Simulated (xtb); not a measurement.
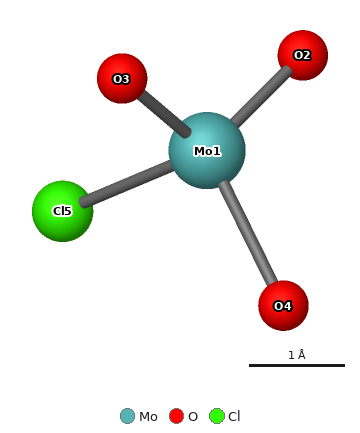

*The structure as given in the input (ball-and-stick view, seen at a tilt; atoms are numbered from 1 in the order of the input). Sticks mark near contacts.*

Bond lengths as drawn: Cl–Mo 2.24 Å and Mo–O 1.66 to 1.90 Å.

## Energy and gradient calculation, with input and output: MoClO3 (charge −1)

System: MoClO3, charge −1, SMILES [O]=[Mo-](=[O])(=[O])[Cl].
Method: GFN2-xTB (xtb 6.7.1).

A bond length was changed on purpose from its optimised value.

**Log**
```
* xtb version 6.7.1
   ID    Z sym.   atoms
    1   42 Mo     1
    2    8 O      2-4
    3   17 Cl     5

           -------------------------------------------------
          |                Calculation Setup                |
           -------------------------------------------------

          program call               : xtb in.coord --grad --chrg -1 --parallel 1
          coordinate file            : in.coord
          omp threads                :                     1

           -------------------------------------------------
          |                 G F N 2 - x T B                 |
           -------------------------------------------------

      * Hamiltonian:
        H0-scaling (s, p, d)           1.850000    2.230000    2.230000
        zeta-weighting                 0.500000
      * Dispersion:
        s8                             2.700000
        a1                             0.520000
        a2                             5.000000
        s9                             5.000000
      * Repulsion:
        kExp                           1.500000    1.000000
        rExp                           1.000000
      * Coulomb:
        alpha                          2.000000
        third order                    shell-resolved
        anisotropic                    true
        a3                             3.000000
        a5                             4.000000
        cn-shift                       1.200000
        cn-exp                         4.000000
        max-rad                        5.000000

          ...................................................
          :                      SETUP                      :
          :.................................................:
          :  # basis functions                  32          :
          :  # atomic orbitals                  30          :
          :  # shells                           12          :
          :  # electrons                        32          :
          :  max. iterations                   250          :
          :  Hamiltonian                  GFN2-xTB          :
          :  restarted?                      false          :
          :  GBSA solvation                  false          :
          :  PC potential                    false          :
          :  electronic temp.          300.0000000     K    :
          :  accuracy                    1.0000000          :
          :  -> integral cutoff          0.2500000E+02      :
          :  -> integral neglect         0.1000000E-07      :
          :  -> SCF convergence          0.1000000E-05 Eh   :
          :  -> wf. convergence          0.1000000E-03 e    :
          :  Broyden damping             0.4000000          :
          :  net charge                         -1          :
          :  unpaired electrons                  0          :
          ...................................................

 iter      E             dE          RMSdq      gap      omega  full diag
   1    -18.8469125 -0.188469E+02  0.128E+01    2.78       0.0  T
   2    -18.7738082  0.731042E-01  0.123E+01    5.00       1.0  T
   3    -19.2090538 -0.435246E+00  0.477E+00    3.40       1.0  T
   4    -19.2040416  0.501215E-02  0.529E+00    3.69       1.0  T
   5    -19.2097986 -0.575699E-02  0.373E+00    3.46       1.0  T
   6    -19.2164221 -0.662349E-02  0.654E-01    3.39       1.0  T
   7    -19.2165805 -0.158463E-03  0.427E-01    3.43       1.0  T
   8    -19.2167253 -0.144745E-03  0.431E-01    3.42       1.0  T
   9    -19.2168759 -0.150561E-03  0.302E-01    3.43       1.0  T
  10    -19.2169696 -0.937510E-04  0.159E-01    3.42       1.0  T
  11    -19.2169841 -0.144855E-04  0.782E-02    3.41       1.0  T
  12    -19.2169897 -0.558668E-05  0.706E-03    3.41       6.3  T
  13    -19.2169897 -0.227152E-07  0.438E-03    3.41      10.2  T
  14    -19.2169897 -0.141588E-07  0.197E-03    3.41      22.7  T
  15    -19.2169897 -0.284238E-08  0.826E-04    3.41      54.1  T
  16    -19.2169897 -0.837606E-09  0.754E-04    3.41      59.3  T

   *** convergence criteria satisfied after 16 iterations ***

         #    Occupation            Energy/Eh            Energy/eV
      -------------------------------------------------------------
         1        2.0000           -0.9433103             -25.6688
       ...           ...                  ...                  ...
        10        2.0000           -0.3012188              -8.1966
        11        2.0000           -0.2874428              -7.8217
        12        2.0000           -0.2851041              -7.7581
        13        2.0000           -0.2659203              -7.2361
        14        2.0000           -0.2574604              -7.0059
        15        2.0000           -0.2460721              -6.6960
        16        2.0000           -0.2380913              -6.4788 (HOMO)
        17                         -0.1126246              -3.0647 (LUMO)
        18                         -0.0843139              -2.2943
        19                         -0.0725715              -1.9748
        20                          0.0104061               0.2832
        21                          0.0279068               0.7594
       ...                                ...                  ...
        30                          0.5982769              16.2799
      -------------------------------------------------------------
                  HL-Gap            0.1254667 Eh            3.4141 eV
             Fermi-level           -0.1753580 Eh           -4.7717 eV

 SCC (total)                   0 d,  0 h,  0 min,  0.008 sec
 SCC setup                      ...        0 min,  0.000 sec (  1.172%)
 Dispersion                     ...        0 min,  0.000 sec (  0.366%)
 classical contributions        ...        0 min,  0.000 sec (  0.172%)
 integral evaluation            ...        0 min,  0.001 sec ( 13.934%)
 iterations                     ...        0 min,  0.005 sec ( 59.283%)
 molecular gradient             ...        0 min,  0.002 sec ( 23.571%)
 printout                       ...        0 min,  0.000 sec (  1.320%)

         :::::::::::::::::::::::::::::::::::::::::::::::::::::
         ::                     SUMMARY                     ::
         :::::::::::::::::::::::::::::::::::::::::::::::::::::
         :: total energy             -19.166055417203 Eh    ::
         :: gradient norm              0.112491875235 Eh/a0 ::
         :: HOMO-LUMO gap              3.414122560205 eV    ::
         ::.................................................::
         :: SCC energy               -19.216988692324 Eh    ::
         :: -> isotropic ES            0.273193374114 Eh    ::
         :: -> anisotropic ES         -0.009865239500 Eh    ::
         :: -> anisotropic XC         -0.010228570590 Eh    ::
         :: -> dispersion             -0.004834913787 Eh    ::
         :: repulsion energy           0.050933275122 Eh    ::
         :: add. restraining           0.000000000000 Eh    ::
         :: total charge              -1.000000000000 e     ::
         :::::::::::::::::::::::::::::::::::::::::::::::::::::

           -------------------------------------------------
          |                Property Printout                |
           -------------------------------------------------

    * Orbital Energies and Occupations

         #    Occupation            Energy/Eh            Energy/eV
      -------------------------------------------------------------
         1        2.0000           -0.9433103             -25.6688
       ...           ...                  ...                  ...
         4        2.0000           -0.4687527             -12.7554
         5        2.0000           -0.3349724              -9.1151
         6        2.0000           -0.3286888              -8.9441
         7        2.0000           -0.3252032              -8.8492
         8        2.0000           -0.3158481              -8.5947
         9        2.0000           -0.3024456              -8.2300
        10        2.0000           -0.3012188              -8.1966
        11        2.0000           -0.2874428              -7.8217
        12        2.0000           -0.2851041              -7.7581
        13        2.0000           -0.2659203              -7.2361
        14        2.0000           -0.2574604              -7.0059
        15        2.0000           -0.2460721              -6.6960
        16        2.0000           -0.2380913              -6.4788 (HOMO)
        17                         -0.1126246              -3.0647 (LUMO)
        18                         -0.0843139              -2.2943
        19                         -0.0725715              -1.9748
        20                          0.0104061               0.2832
        21                          0.0279068               0.7594
        22                          0.1571980               4.2776
        23                          0.1574939               4.2856
        24                          0.1759825               4.7887
        25                          0.1798762               4.8947
        26                          0.1813932               4.9360
        27                          0.2167386               5.8978
       ...                                ...                  ...
        30                          0.5982769              16.2799
      -------------------------------------------------------------
                  HL-Gap            0.1254667 Eh            3.4141 eV
             Fermi-level           -0.1753580 Eh           -4.7717 eV

     #   Z          covCN         q      C6AA      α(0)
     1  42 Mo       3.245     1.038   340.220    44.378
     2   8 O        0.804    -0.581    25.683     6.793
     3   8 O        0.804    -0.581    25.684     6.793
     4   8 O        0.799    -0.635    27.021     6.968
     5  17 Cl       0.837    -0.242   106.745    15.806

 Mol. C6AA /au·bohr⁶  :       1862.981303
 Mol. C8AA /au·bohr⁸  :     106878.264106
 Mol. α(0) /au        :         80.738214

Wiberg/Mayer (AO) data.
largest (>0.10) Wiberg bond orders for each atom

 ---------------------------------------------------------------------------
     #   Z sym  total        # sym  WBO       # sym  WBO       # sym  WBO
 ---------------------------------------------------------------------------
     1  42 Mo   6.925 --     2 O    1.978     3 O    1.978     4 O    1.873
                             5 Cl   1.096
     2   8 O    2.236 --     1 Mo   1.978
     3   8 O    2.236 --     1 Mo   1.978
     4   8 O    2.138 --     1 Mo   1.873
     5  17 Cl   1.309 --     1 Mo   1.096
 ---------------------------------------------------------------------------

Topologies differ in total number of bonds
Writing topology from bond orders to xtbtopo.mol

molecular dipole:
                 x           y           z       tot (Debye)
 q only:       -0.323      -0.554      -0.233
   full:       -0.212      -0.363      -0.153       1.136
molecular quadrupole (traceless):
                xx          xy          yy          xz          yz          zz
 q only:       -0.379       2.742       0.534      -0.197       1.926      -0.155
  q+dip:        0.784      -0.383      -2.643      -1.469      -0.331       1.859
   full:        0.699       0.178      -2.371      -1.309       0.068       1.672

           -------------------------------------------------
          | TOTAL ENERGY              -19.166055417203 Eh   |
          | GRADIENT NORM               0.112491875235 Eh/α |
          | HOMO-LUMO GAP               3.414122560205 eV   |
           -------------------------------------------------

------------------------------------------------------------------------
------------------------------------------------------------------------
 total:
 *  cpu-time:     0 d,  0 h,  0 min,  0.023 sec
 * ratio c/w:     0.884 speedup
 SCF:
 *  cpu-time:     0 d,  0 h,  0 min,  0.008 sec
 * ratio c/w:     1.000 speedup
```

**Standard error**
```
normal termination of xtb
```

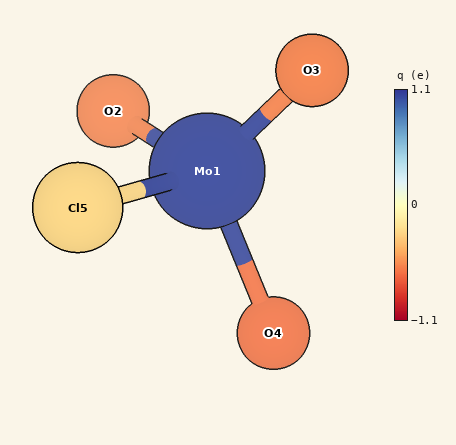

*Mulliken charges, as the colour of each atom (ball-and-stick view, seen at a tilt; atoms are numbered from 1 in the order of the input).*

By element: Mo +1.04, O −0.63 to −0.58 and Cl −0.24 e.

This output came from the following input.

**The input (in.coord)**
```
$coord angs
     0.2319210    -0.0183320     0.1613840  Mo
     0.1621710    -0.1741120     1.8081940  O
     1.7556410    -0.1451820    -0.4736160  O
    -0.7931900     1.4265200    -0.5360300  O
    -0.8217890    -1.8426120    -0.5961260  Cl
$end
```

Run as:
```bash
xtb in.coord --grad --chrg -1 --parallel 1 > out.txt 2> xtb.err
```

**Results in brief**

- outcome: converged
- electrons treated: 32
- total energy: −19.166055 hartree
- dispersion energy: −0.004835 hartree
- basis functions: 32
- largest force: 4.282 eV/Å
- HOMO: −6.48 eV
- LUMO: −3.06 eV
- hardware: 1 thread of Intel Xeon @ 2.50GHz (Skylake/Cascade Lake), 96 GiB of memory available, shared host
- peak memory: 0.07 GiB
